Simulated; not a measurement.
# Electron bands of Ga₂Se₂ 3 layers

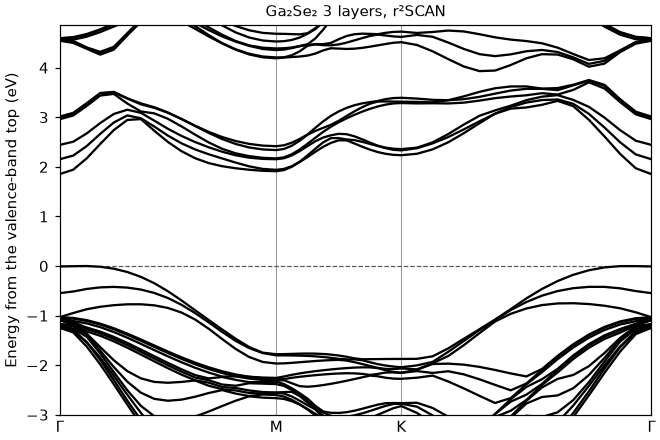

Ga₂Se₂ 3 layers, a = 3.756 Å in the plane. The bands below were taken from an r²SCAN calculation by the program (a plane-wave cutoff of 500 eV and 12 × 12 × 1 k-points). Zero is the top of the valence band.

On the lines shown, the highest filled state is between Γ and M (about 13 % of the way from Γ), the lowest empty one at Γ. The gap is 1.85 eV, only 8 meV less than the smallest vertical one. Another maximum, between Γ and K (about 12 % of the way from Γ), lies only 2 meV lower. Spin–orbit coupling isn't included.

| point | highest filled (eV) | lowest empty (eV) | difference (eV) |
| --- | --- | --- | --- |
| Γ | −0.01 | 1.85 | 1.86 |
| M | −1.78 | 1.91 | 3.69 |
| K | −1.87 | 2.24 | 4.11 |

The run (SCF, bands and DOS, r2SCAN-D4, GaSe, 12 atoms, k-mesh 12×12×1, cutoff 500 eV) took 1.9 min on 4 threads of Intel Xeon Platinum 8375C at 2.90GHz (Ice Lake), shared host.
